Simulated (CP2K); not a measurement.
# PM3 run of GeBrCl2 (SMILES [Cl][Ge]([Cl])[Br])

Aim: the vertical electron affinity of GeBrCl2 at PM3, from 2 runs. 

The results are computed with CP2K 2026.2.

1 further run of the same task is left out (set aside as unsound or not needed).

### Step 1. The molecule

GeBrCl2 has 4 atoms, charge 0, and is taken as a doublet. As SMILES, `[Cl][Ge]([Cl])[Br]`. Geometry: a GFN2-xTB relaxation, a rough one for these elements and not checked as a minimum.

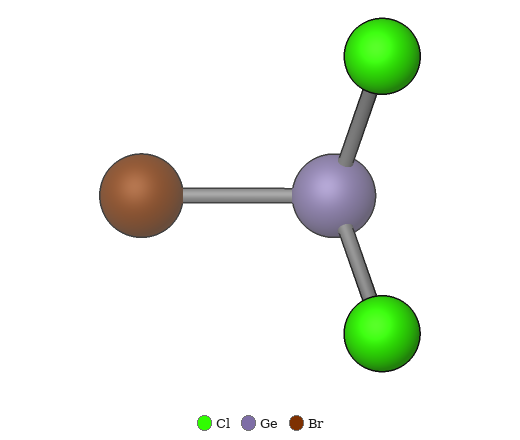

Viewed from a chosen angle; chlorine green, germanium purple, bromine brown.

### Step 2. Energy and forces at PM3

qs.inp

```
&FORCE_EVAL
  METHOD QS
  &DFT
    MULTIPLICITY 2
    UKS T
    &QS
      METHOD PM3
      EPS_DEFAULT 1.0E-10
      &SE
        &COULOMB
          CUTOFF [angstrom] 50
          RC_RANGE [angstrom] 0
        &END COULOMB
        &EXCHANGE
          CUTOFF [angstrom] 50
          RC_RANGE [angstrom] 0
        &END EXCHANGE
      &END SE
    &END QS
    &POISSON
      PERIODIC NONE
      POISSON_SOLVER ANALYTIC
    &END POISSON
    &SCF
      SCF_GUESS ATOMIC
      EPS_SCF 1.0E-06
      MAX_SCF 80
      ADDED_MOS 8
      &DIAGONALIZATION
        ALGORITHM STANDARD
      &END DIAGONALIZATION
      &MIXING
        METHOD DIRECT_P_MIXING
        ALPHA 0.4
      &END MIXING
    &END SCF
    &PRINT
      &MOMENTS
        PERIODIC F
        REFERENCE COM
        MAX_MOMENT 1
      &END MOMENTS
      &MO ON
        ENERGIES T
        OCCUPATION_NUMBERS T
        NDIGITS 6
        &EACH
          QS_SCF 0
        &END EACH
        ADD_LAST NUMERIC
      &END MO
      &HIRSHFELD OFF
      &END HIRSHFELD
    &END PRINT
  &END DFT
  &SUBSYS
    &CELL
      ABC 14.4 14.6 15.4
      PERIODIC NONE
    &END CELL
    &COORD
      UNIT bohr
      Cl    -0.8040029     0.4055163     3.7575125
      Ge    -0.8023777    -0.9582612    -0.1404633
      Cl     3.0782127    -2.1666277    -0.8729968
      Br    -1.4718510     2.7193915    -2.7440713
    &END COORD
    &TOPOLOGY
      &CENTER_COORDINATES
      &END CENTER_COORDINATES
    &END TOPOLOGY
  &END SUBSYS
  &PRINT
    &FORCES ON
    &END FORCES
  &END PRINT
&END FORCE_EVAL

&GLOBAL
  PROJECT qs
  RUN_TYPE ENERGY_FORCE
  PRINT_LEVEL MEDIUM
&END GLOBAL
```

On the command line:

```
$ OMP_NUM_THREADS=1 cp2k.psmp qs.inp > qs.out
```

The log of the run:

```text
CP2K| version string:                                       CP2K version 2026.2
[...]
 GLOBAL| Method name                                                        CP2K
[...]
 GLOBAL| Run type                                                   ENERGY_FORCE
[...]
 *** WARNING in qs_environment.F:2191 :: More ADDED_MOs requested for beta ***
 *** spin than available.                                                  ***
 *** WARNING in qs_environment.F:2210 :: More added MOs requested than     ***
 *** available. The full set of unoccupied MOs will be used. Use           ***
 *** 'ADDED_MOS -1' to always use all available MOs and to get rid of this ***
[...]
                             - Atoms:                                          4
[...]
                             - Spherical basis functions:                     16
[...]
 Number of electrons:                                                         13
[...]
     1 P_Mix/Diag. 0.40E+00    0.0     0.38946845       -37.4365106419 -3.74E+01
[...]
    26 DIIS/Diag.  0.18E-06    0.0     0.00000072       -39.5899726985 -4.35E-12
  *** SCF run converged in    26 steps ***
  Core-core repulsion energy [eV]:                            995.93422273059559
  Core Hamiltonian energy [eV]:                             -1711.13302646949978
  Two-electron integral energy [eV]:                         -724.19828046211444
  Electronic energy [eV]:                                   -2073.23216670055717
  Total energy [eV]:                                        -1077.29794396996135
  Atomic reference energy [eV]:                              1074.50028724201434
  Heat of formation [kcal/mol]:                               -64.51550190360867
[...]
 SE_DIPOLE| Moment [Debye]          1.13354959       2.64185295      -0.51705927
 SE_DIPOLE| Derivative [a.u.]       0.00000000       0.00000000       0.00000000
 ENERGY| Total FORCE_EVAL ( QS ) energy [hartree]            -39.589972698519382
 FORCES| Atomic forces [hartree/bohr]
 FORCES|   Atom     x               y               z               |f|
 FORCES|      1 -3.35705663E-03 -5.81673928E-03 -1.04160636E-02   1.23934929E-02
 FORCES|      2  1.57408822E-02  2.02615185E-02  1.93212842E-03   2.57300918E-02
 FORCES|      3 -1.24002445E-02  1.72815377E-04  3.55587863E-04   1.24065456E-02
 FORCES|      4  1.64190217E-05 -1.46175946E-02  8.12834734E-03   1.67255604E-02
 FORCES| Sum     2.22044605E-16  1.66533454E-16  2.22044605E-16
 FORCES| Total atomic force                                       3.55444798E-16
[...]
```

It took 0.22 s on 1 thread of Arm Neoverse V2, shared host.

### Step 3. The singlet anion

molecule.inp

```
&GLOBAL
  PROJECT molecule
  RUN_TYPE ENERGY_FORCE
  PRINT_LEVEL MEDIUM
&END

&FORCE_EVAL
  METHOD QUICKSTEP
  &DFT
    CHARGE -1
    &QS
      METHOD PM3
      EPS_DEFAULT 1.0E-10
      &SE
        &COULOMB
          CUTOFF [angstrom] 50
          RC_RANGE [angstrom] 0
        &END
        &EXCHANGE
          CUTOFF [angstrom] 50
          RC_RANGE [angstrom] 0
        &END
      &END
    &END
    &POISSON
      PERIODIC NONE
      POISSON_SOLVER ANALYTIC
    &END
    &SCF
      SCF_GUESS ATOMIC
      EPS_SCF 1.0E-06
      MAX_SCF 80
      &DIAGONALIZATION
        ALGORITHM STANDARD
      &END
      &MIXING
        METHOD DIRECT_P_MIXING
        ALPHA 0.4
      &END
    &END
    &PRINT
      &MOMENTS
        PERIODIC F
        REFERENCE COM
        MAX_MOMENT 1
      &END
      &MO ON
        ENERGIES T
        OCCUPATION_NUMBERS T
        NDIGITS 6
        &EACH
          QS_SCF 0
        &END
        ADD_LAST NUMERIC
      &END
      &HIRSHFELD OFF
      &END
    &END
  &END
  &SUBSYS
    &CELL
      ABC 14.4 14.6 15.4
      PERIODIC NONE
    &END
    &COORD
      UNIT bohr
      Cl    -0.8040029     0.4055163     3.7575125
      Ge    -0.8023777    -0.9582612    -0.1404633
      Cl     3.0782127    -2.1666277    -0.8729968
      Br    -1.4718510     2.7193915    -2.7440713
    &END
    &TOPOLOGY
      &CENTER_COORDINATES
      &END
    &END
  &END
  &PRINT
    &FORCES ON
    &END
  &END
&END
```

On the command line:

```
$ OMP_NUM_THREADS=1 cp2k.psmp molecule.inp > molecule.out
```

The log of the run:

```text
CP2K| version string:                                       CP2K version 2026.2
[...]
 GLOBAL| Method name                                                        CP2K
[...]
 GLOBAL| Run type                                                   ENERGY_FORCE
[...]
                             - Atoms:                                          4
[...]
                             - Spherical basis functions:                     16
[...]
 Number of electrons:                                                         26
[...]
     1 P_Mix/Diag. 0.40E+00    0.0     0.78464931       -37.9099649854 -3.79E+01
[...]
    28 DIIS/Diag.  0.19E-06    0.0     0.00000080       -39.7205987012 -1.26E-12
  *** SCF run converged in    28 steps ***
  Core-core repulsion energy [eV]:                            995.93422273059559
  Core Hamiltonian energy [eV]:                             -1753.10292943790205
  Two-electron integral energy [eV]:                         -647.36750312495633
  Electronic energy [eV]:                                   -2076.78668100038021
  Total energy [eV]:                                        -1080.85245826978462
  Atomic reference energy [eV]:                              1074.50028724201434
  Heat of formation [kcal/mol]:                              -146.48455542824601
[...]
 SE_DIPOLE| Moment [Debye]          0.76207109      -0.41747261       0.87057588
 SE_DIPOLE| Derivative [a.u.]       0.00000000       0.00000000       0.00000000
 ENERGY| Total FORCE_EVAL ( QS ) energy [hartree]            -39.720598701170104
 FORCES| Atomic forces [hartree/bohr]
 FORCES|   Atom     x               y               z               |f|
 FORCES|      1 -7.96192012E-03 -7.73591479E-03 -2.24816615E-03   1.13265529E-02
 FORCES|      2  2.11749809E-02  2.93508463E-02  1.43827189E-03   3.62204448E-02
 FORCES|      3 -7.86704824E-03 -7.80127013E-03 -2.37685923E-03   1.13313602E-02
 FORCES|      4 -5.34601251E-03 -1.38136614E-02  3.18675349E-03   1.51509897E-02
 FORCES| Sum     4.44089210E-16  5.55111512E-17 -1.11022302E-16
 FORCES| Total atomic force                                       4.61110253E-16
[...]
```

Wall time 0.2 s (1 thread of Arm Neoverse V2, shared host).

### Step 4. What came out

Level: PM3.

| quantity | value |
| --- | --- |
| doublet GeBrCl2: total energy | -39.58997 Eh |
| doublet GeBrCl2: dipole moment | 2.92 D |
| doublet GeBrCl2: HOMO energy (highest over α and β) | -10.45 eV |
| doublet GeBrCl2: LUMO energy (lowest over α and β) | -2.59 eV |
| doublet GeBrCl2: heat of formation at this unrelaxed shape | -64.5 kcal/mol |
| doublet GeBrCl2: largest force on an atom | 1.323 eV/Å |
| singlet anion: total energy | -39.72060 Eh |
| singlet anion: HOMO energy | -4.55 eV |
| singlet anion: heat of formation at this unrelaxed shape | -146.5 kcal/mol |
| singlet anion: largest force on an atom | 1.863 eV/Å |
| vertical electron affinity (to the singlet anion) | 3.555 eV |

**Reading.** At fixed nuclei the extra electron is bound by 3.55 eV (343 kJ/mol). The largest force (doublet GeBrCl2) is 1.32 eV/Å: the shape isn't a stationary point for this species at this level. A minimal valence basis can't be trusted even for the sign of an electron affinity.
